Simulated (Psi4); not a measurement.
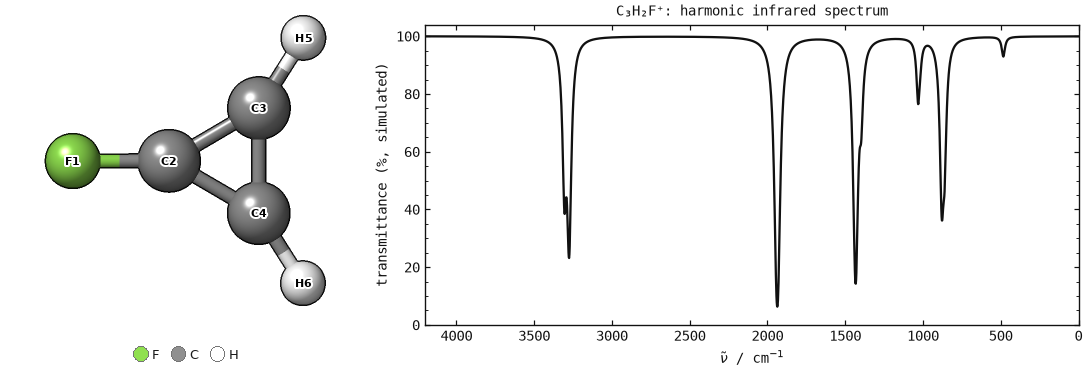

Infrared spectrum of C₃H₂F⁺, SMILES Fc1c[cH+]1. Unscaled harmonic wavenumbers and double-harmonic intensities, PBE0/6-31G(d,p) (dispersion D4), Psi4, at a geometry relaxed at this level, isolated molecule. Modes within 2 cm⁻¹ of each other count as one line, with their intensities summed. Lorentzian lines of 24 cm⁻¹ full width. Close modes add up in the curve.

**Which lines are the most intense?**

1937.0 cm⁻¹ (215.7 km/mol), 1433.3 cm⁻¹ (150.3 km/mol) and 3275.8 cm⁻¹ (105.9 km/mol).

**Which is the highest mode?**

3305.3 cm⁻¹ (59.0 km/mol).

**List the modes.**

```csv
cm⁻¹,km/mol
483.5 (×2),5.6
862.0,39.1
878.9,65.7
998.7,0.0
1018.6,3.3
1031.2,18.6
1397.5,20.2
1433.3,150.3
1937.0,215.7
3275.8,105.9
3305.3,59.0
```

Note: double-zeta basis.

Time and hardware: the Psi4 run behind this (6 atoms in its input) took 3 min of wall time on one thread of Intel Xeon Platinum 8259CL (Skylake/Cascade Lake). The host was shared, so the time is rough.
